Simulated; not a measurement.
```sh
dft run in.yaml --threads 2 --pin off --events-out ev --progress --plain --max-ram 4352MiB
```

```yaml
crystal:
  periodic: [false, false, false]
  atoms:
    - {symbol: C, position_ang: [0.709956, 1.718284, -0.367874]}
    - {symbol: O, position_ang: [0.109651, 0.593385, -0.373850]}
    - {symbol: C, position_ang: [-0.447164, -0.467798, -0.501403]}
    - {symbol: Si, position_ang: [-1.161657, -1.642803, 0.857385]}
    - {symbol: H, position_ang: [1.789552, 1.683560, -0.318667]}
    - {symbol: H, position_ang: [0.081362, 2.595747, -0.431635]}
    - {symbol: H, position_ang: [-0.920977, -1.022150, 2.177721]}
    - {symbol: H, position_ang: [-2.571363, -1.696122, 0.422056]}
    - {symbol: H, position_ang: [-0.376385, -2.859324, 0.568902]}
basis:
  gaussian: {orbitals: def2-TZVPP}
total_charge: 1
hamiltonian: {xc: {name: wB97M-V}}
```

Describe the molecule in this file.

Formula C2H5OSi(+). This geometry has Cs symmetry. Coordination: 1 C trigonal planar; 1 O linear; 1 C bent; 1 Si tetrahedral.

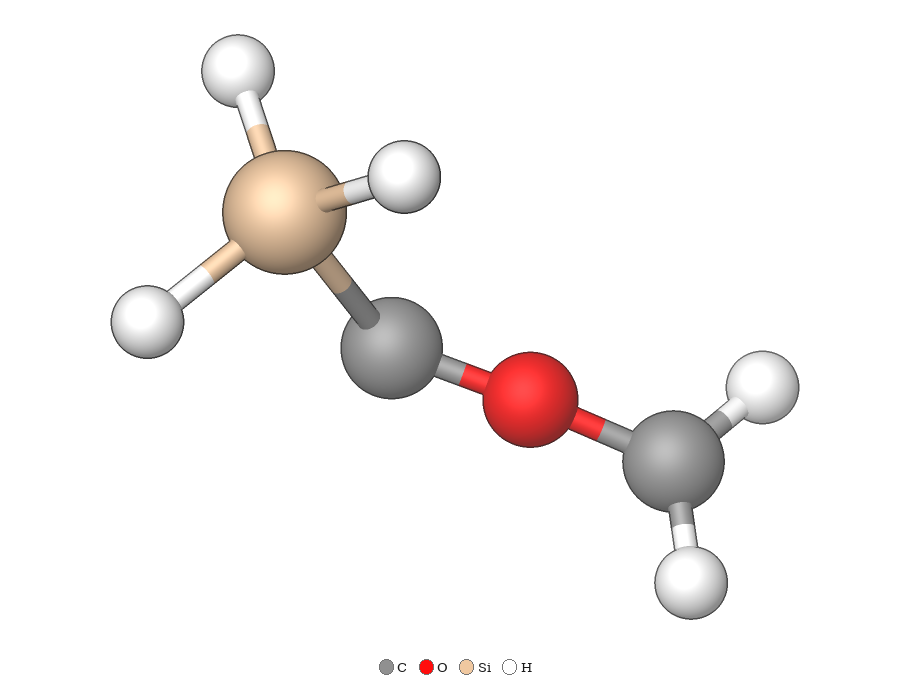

The wB97M-V/def2-TZVPP run behind this (9 atoms in its input) took 6.5 s of wall time on 2 threads of Intel Xeon. The host was shared with other jobs. The program was a development build.
